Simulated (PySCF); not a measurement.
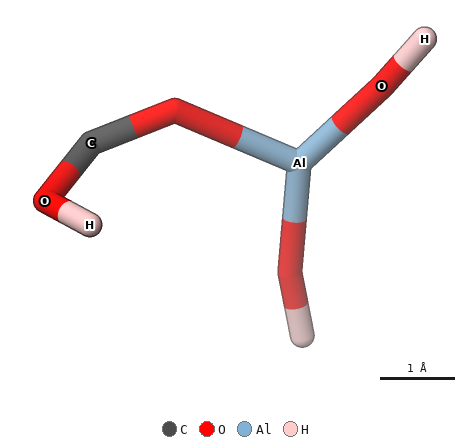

Fig. 1: The starting structure (stick view, seen at a tilt). Sticks mark near contacts. Bond lengths as drawn: Al–O 1.63 to 1.91 Å, C–O 1.21 to 1.33 Å and H–O 0.93 to 0.98 Å.

Geometry relaxation, with input and output: CH₃AlO₄

- system: CH₃AlO₄, multiplicity 3
- method: PBE0-D3(BJ)/def2-SVP geometry optimisation, gas phase (PySCF 2.14.0)

**Input**
```
{"job": {"xc": "PBE0", "basis": "def2-SVP", "d3": "d3bj", "grid": 1, "kind": "geom", "shake": 0.01}, "charge": 0, "multiplicity": 3}
C     -1.510014     1.034601     0.713347
O     -1.348314     2.329360     0.441682
O     -1.170855     0.042210     0.100549
Al     0.462806    -0.930549    -0.022909
O      1.605606    -0.371152     0.995616
O      0.278940    -1.923642    -1.330083
H     -0.783641     2.484203    -0.349361
H      2.417609    -0.218611     1.499374
H      0.092110    -2.469567    -2.056765
```

The first line tells a small driver script what to run in PySCF; the rest is the geometry in Å.

Machine: 1 CPU thread, shared host.

Launch command:
```bash
OMP_NUM_THREADS=1 python <driver script> task.json out
```

**The program's output**
```
step   0  E = -582.40478859  max force = 0.064497
step   1  E = -582.42138273  max force = 0.035219
step   2  E = -582.42479957  max force = 0.016216
step   3  E = -582.42774667  max force = 0.008896
step   4  E = -582.43356079  max force = 0.028805
step   5  E = -582.43680393  max force = 0.036805
step   6  E = -582.44001346  max force = 0.019531
step   7  E = -582.44262686  max force = 0.010305
step   8  E = -582.44351200  max force = 0.009289
step   9  E = -582.44434449  max force = 0.009538
step  10  E = -582.44521723  max force = 0.011927
step  11  E = -582.44587616  max force = 0.010559
step  12  E = -582.44631383  max force = 0.006071
step  13  E = -582.44648188  max force = 0.001841
step  14  E = -582.44653015  max force = 0.001691
step  15  E = -582.44655773  max force = 0.002535
step  16  E = -582.44658281  max force = 0.002998
step  17  E = -582.44660099  max force = 0.001450
step  18  E = -582.44660703  max force = 0.000687
step  19  E = -582.44660108  max force = 0.001286
step  20  E = -582.44660225  max force = 0.000867
step  21  E = -582.44660217  max force = 0.000178
optimisation converged
```

**Trajectory as extended XYZ (Å, eV, eV/Å), 11 of the 22 frames kept, from step=0 to step=21**
```
9
Properties=species:S:1:pos:R:3:forces:R:3 step=0 energy=-15848.04152
C    -1.5100    1.0346    0.7134   -1.5091   2.7809   2.3631
O    -1.3483    2.3294    0.4417    0.5981   0.6605  -0.5439
O    -1.1709    0.0422    0.1006    1.8544  -3.3166  -2.2833
Al    0.4628   -0.9305   -0.0229   -1.8880   0.0048  -0.3759
O     1.6056   -0.3711    0.9956    1.7461   0.6176   1.1195
O     0.2789   -1.9236   -1.3301    0.5740   0.5740   0.8041
H    -0.7836    2.4842   -0.3494   -0.4170  -0.3367   0.4533
H     2.4176   -0.2186    1.4994   -0.7262  -0.2163  -0.5383
H     0.0921   -2.4696   -2.0568   -0.2324  -0.7684  -0.9985
9
Properties=species:S:1:pos:R:3:forces:R:3 step=2 energy=-15848.58605
C    -1.5817    1.0684    0.7477   -0.4295   0.6827   0.7915
O    -1.3542    2.3867    0.5287    0.0946   0.1594  -0.0390
O    -1.1633    0.0906    0.0015    0.8338  -0.7317  -0.8339
Al    0.3755   -0.7407   -0.1316   -0.5965  -0.2272   0.1826
O     1.5789   -0.3622    0.9435   -0.0256   0.1620   0.0057
O     0.3616   -1.9280   -1.2792    0.2858   0.0214   0.0150
H    -0.8168    2.4783   -0.2709   -0.1132  -0.0250  -0.0057
H     2.4205   -0.4129    1.3800   -0.0004  -0.0867  -0.1134
H     0.2240   -2.6030   -1.9281   -0.0490   0.0451  -0.0029
9
Properties=species:S:1:pos:R:3:forces:R:3 step=4 energy=-15848.82445
C    -1.2769    1.2604    0.8070   -0.0105  -0.0353  -1.0892
O    -1.3101    2.5813    0.4678    0.4420  -0.9587   0.1356
O    -0.8952    0.2823   -0.0579   -0.9073   1.4812   0.8461
Al    0.4121   -0.7870   -0.0834    0.6202  -0.5247  -0.1447
O     1.6087   -0.5944    1.0431    0.2212   0.2581   0.4703
O     0.4689   -1.9488   -1.2510    0.0900  -0.1306  -0.0671
H    -1.7219    2.6438   -0.4073   -0.2815   0.0501   0.0718
H     2.4540   -0.8598    1.3877   -0.0457  -0.1110  -0.1249
H     0.3048   -2.6005   -1.9144   -0.1284  -0.0291  -0.0980
9
Properties=species:S:1:pos:R:3:forces:R:3 step=6 energy=-15849.00004
C    -1.0485    1.4633    0.6620    0.3307  -0.7841  -1.0043
O    -1.3645    2.6802    0.1965    0.1364  -0.4138   0.1508
O    -0.7112    0.4246   -0.1633   -0.2022   0.7428   0.8473
Al    0.4907   -0.8119   -0.0682   -0.0194   0.2795  -0.1828
O     1.6627   -0.6883    1.1152   -0.1032   0.3043   0.2855
O     0.5473   -2.0170   -1.2031    0.0482  -0.1028   0.0400
H    -2.3032    2.6897   -0.0438   -0.1240   0.0957  -0.0151
H     2.4797   -1.1115    1.3533    0.0845  -0.1880  -0.0685
H     0.2913   -2.6519   -1.8571   -0.1511   0.0664  -0.0528
9
Properties=species:S:1:pos:R:3:forces:R:3 step=8 energy=-15849.09524
C    -0.9035    1.5238    0.5193    0.1438  -0.2151   0.3036
O    -1.5062    2.6037    0.0502   -0.2081   0.4777  -0.2137
O    -0.5938    0.4702   -0.2286    0.1519  -0.2646  -0.0364
Al    0.6062   -0.7542   -0.0734   -0.2651   0.1291  -0.0700
O     1.7145   -0.6460    1.1937    0.0053   0.0666  -0.0437
O     0.5808   -2.0094   -1.1645    0.2714  -0.1797   0.0984
H    -2.4709    2.5614    0.1660    0.0223  -0.0808   0.0057
H     2.4716   -1.2134    1.3336    0.0031  -0.0583  -0.0054
H     0.1457   -2.5590   -1.8045   -0.1247   0.1252  -0.0385
9
Properties=species:S:1:pos:R:3:forces:R:3 step=10 energy=-15849.14164
C    -0.8659    1.5624    0.4468   -0.2082   0.6133   0.0573
O    -1.6315    2.5250   -0.0900   -0.0553  -0.1361   0.2393
O    -0.5643    0.4493   -0.1938    0.1071  -0.4366  -0.1305
Al    0.6472   -0.7478   -0.0215   -0.0969   0.2754   0.0639
O     1.7840   -0.6166    1.2296    0.0893  -0.2320  -0.1897
O     0.6685   -2.0129   -1.1154    0.2219  -0.2999   0.0388
H    -2.5424    2.4461    0.2446    0.1113   0.0149  -0.1055
H     2.4853   -1.2758    1.2589   -0.0471   0.1322   0.1218
H     0.0635   -2.3526   -1.7677   -0.1222   0.0688  -0.0956
9
Properties=species:S:1:pos:R:3:forces:R:3 step=13 energy=-15849.17605
C    -0.8770    1.5813    0.4590   -0.0476   0.0239  -0.0502
O    -1.6921    2.4899   -0.0852    0.0946  -0.0805   0.0339
O    -0.5595    0.4345   -0.1389    0.0195   0.0268  -0.0005
Al    0.6793   -0.7397   -0.0275    0.0215  -0.0047   0.0196
O     1.8418   -0.6279    1.1923   -0.0310   0.0354  -0.0465
O     0.6924   -2.0227   -1.1282   -0.0606  -0.0156   0.0252
H    -2.6077    2.3292    0.1932   -0.0518   0.0047   0.0175
H     2.5537   -1.2583    1.3045    0.0299  -0.0220   0.0123
H     0.0134   -2.2090   -1.7777    0.0255   0.0320  -0.0113
9
Properties=species:S:1:pos:R:3:forces:R:3 step=15 energy=-15849.17812
C    -0.8588    1.5899    0.4452    0.1047  -0.1304   0.0793
O    -1.7369    2.4514   -0.0592   -0.1223   0.1129  -0.0715
O    -0.5415    0.4384   -0.1431    0.0021   0.0306  -0.0077
Al    0.6958   -0.7364   -0.0429   -0.0099  -0.0311  -0.0079
O     1.8777   -0.6211    1.1545    0.0213   0.0191  -0.0069
O     0.6677   -2.0245   -1.1399   -0.0356   0.0175   0.0366
H    -2.6290    2.2849    0.2898    0.0268  -0.0168   0.0091
H     2.5924   -1.2468    1.2774   -0.0027  -0.0029  -0.0062
H    -0.0229   -2.1585   -1.7903    0.0156   0.0011  -0.0249
9
Properties=species:S:1:pos:R:3:forces:R:3 step=17 energy=-15849.17930
C    -0.8348    1.5930    0.4591    0.0536  -0.0427   0.0260
O    -1.7829    2.4195    0.0205   -0.0746   0.0484  -0.0055
O    -0.5278    0.4488   -0.1461   -0.0117   0.0134   0.0082
Al    0.7011   -0.7361   -0.0750   -0.0383   0.0053  -0.0281
O     1.9220   -0.6098    1.0791    0.0369  -0.0016   0.0246
O     0.6180   -2.0233   -1.1680    0.0145  -0.0078   0.0155
H    -2.6313    2.2330    0.4577    0.0336  -0.0060  -0.0155
H     2.6416   -1.2298    1.2007   -0.0098  -0.0029  -0.0153
H    -0.0614   -2.1180   -1.8366   -0.0042  -0.0061  -0.0100
9
Properties=species:S:1:pos:R:3:forces:R:3 step=19 energy=-15849.17930
C    -0.8218    1.5967    0.4898   -0.0453   0.0570  -0.0242
O    -1.7817    2.4308    0.0809    0.0661  -0.0419   0.0269
O    -0.5283    0.4624   -0.1389    0.0093  -0.0208   0.0064
Al    0.6928   -0.7326   -0.0935   -0.0153   0.0121  -0.0109
O     1.9378   -0.6194    1.0383   -0.0040   0.0052   0.0071
O     0.5916   -2.0196   -1.1841    0.0075  -0.0066  -0.0074
H    -2.6192    2.2259    0.5279   -0.0191   0.0032   0.0017
H     2.6494   -1.2528    1.1353    0.0065  -0.0099  -0.0081
H    -0.0762   -2.1143   -1.8641   -0.0057   0.0017   0.0085
9
Properties=species:S:1:pos:R:3:forces:R:3 step=21 energy=-15849.17933
C    -0.8178    1.5987    0.4979   -0.0016   0.0081  -0.0010
O    -1.7720    2.4380    0.0925    0.0092  -0.0009   0.0034
O    -0.5287    0.4649   -0.1347   -0.0010  -0.0075   0.0050
Al    0.6895   -0.7328   -0.0963    0.0026   0.0000  -0.0021
O     1.9386   -0.6277    1.0328   -0.0037  -0.0001   0.0014
O     0.5862   -2.0189   -1.1881    0.0012   0.0022  -0.0058
H    -2.6135    2.2351    0.5340   -0.0018   0.0009   0.0001
H     2.6460   -1.2675    1.1196    0.0029  -0.0024  -0.0049
H    -0.0839   -2.1125   -1.8660   -0.0077  -0.0004   0.0040
```

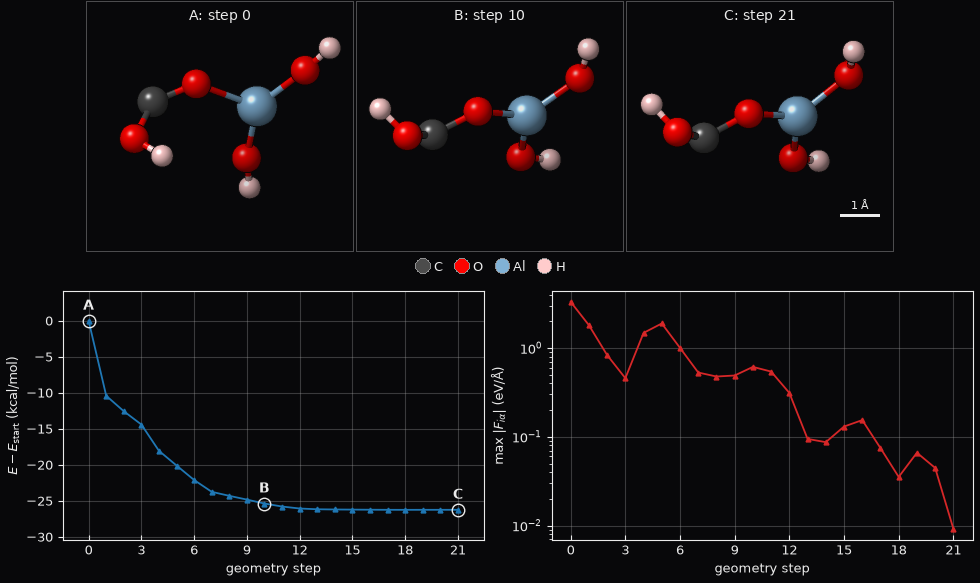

Fig. 2: Frames of the relaxation (ball-and-stick view, seen at a tilt) above the curves, on which the letters mark them (steps are counted from 0).

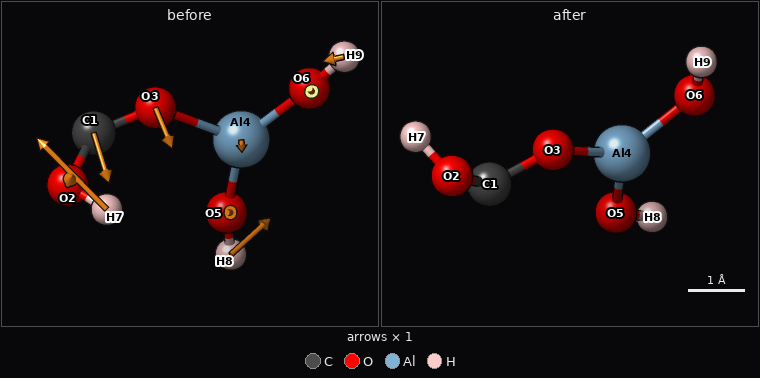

Fig. 3: Before (left) and after (right) the relaxation, at one scale (ball-and-stick view, seen at a tilt). The orange arrows give the displacements, at true length. After 21 geometry steps the energy has fallen by 26.2 kcal/mol. The largest force component goes from 3.3 to 0.0092 eV/Å. The atom that moves furthest after the best rigid fit is H7 (1.85 Å). By element the largest moves are H 1.85 Å, C 1.03 Å, O 0.86 Å, Al 0.25 Å. Among the contacts that change: O3–Al4 1.905 → 1.709 Å, C1–O3 1.215 → 1.330 Å, Al4–O5 1.630 → 1.687 Å, Al4–O6 1.652 → 1.690 Å. Among the angles that change: Al4–O6–H9 174.8° → 125.1°, Al4–O5–H8 165.4° → 124.5°, O5–Al4–O6 141.2° → 121.7°. (Atoms are counted from 1 in the order of the input.)

**Key numbers**

```json
{"quantity": "outcome", "value": "converged"}
{"quantity": "total energy", "value": "−582.446602 hartree"}
{"quantity": "⟨S²⟩", "value": "2.004"}
{"quantity": "dipole moment", "value": "2.22 D"}
{"quantity": "point group", "value": "C1"}
{"quantity": "wall time", "value": "4.7 min"}
{"quantity": "peak memory", "value": "0.43 GiB"}
```

Hardware: one thread of Intel Xeon at 2.5 GHz. The machine was shared with other jobs.
